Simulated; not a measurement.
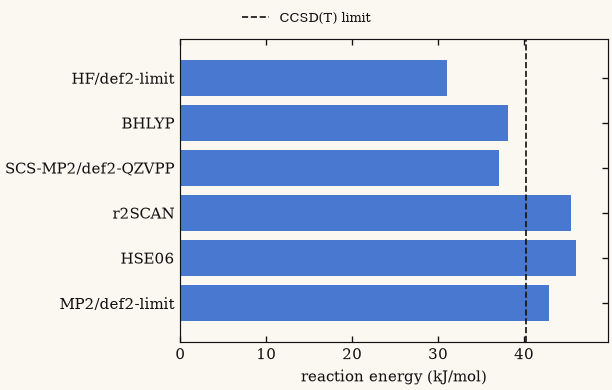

Electronic reaction energy of CH₆GeS₂ (CS[S][GeH3]) + GeNH₅ ([NH2][GeH3]) → Ge₂NH₇ ([GeH3][NH][GeH3]) + CH₄S₂ (CSS) (SMILES in brackets) at several levels (functionals in def2-TZVPP unless a basis is named), isolated molecules at PBE0-D4 triple-zeta geometries, minima by their frequencies, no zero-point or thermal terms. The line is frozen-core CCSD(T) at the basis limit (MP2 extrapolated from triple and quadruple zeta, plus CCSD(T) less MP2 in a smaller set). The distance of SCS-MP2/def2-QZVPP to the limit includes basis error.

> Which level comes closest to the line (CCSD(T) limit), and which misses most?

Closest BHLYP (38.1 kJ/mol), against 40.2 kJ/mol; farthest HF/def2-limit (31.1 kJ/mol).

> Give the values.

```tsv
level	kJ/mol	less CCSD(T) limit
HF/def2-limit	31.1	−9.1
BHLYP	38.1	−2.1
SCS-MP2/def2-QZVPP	37.0	−3.2
r2SCAN	45.5	5.3
HSE06	46.0	5.9
MP2/def2-limit	42.9	2.7
CCSD(T) limit	40.2	0.0
```

Caveats: no scalar relativity up to krypton; outer-core shells are correlated without core-valence functions, which makes the correlated values less sure; one conformer of each flexible molecule.
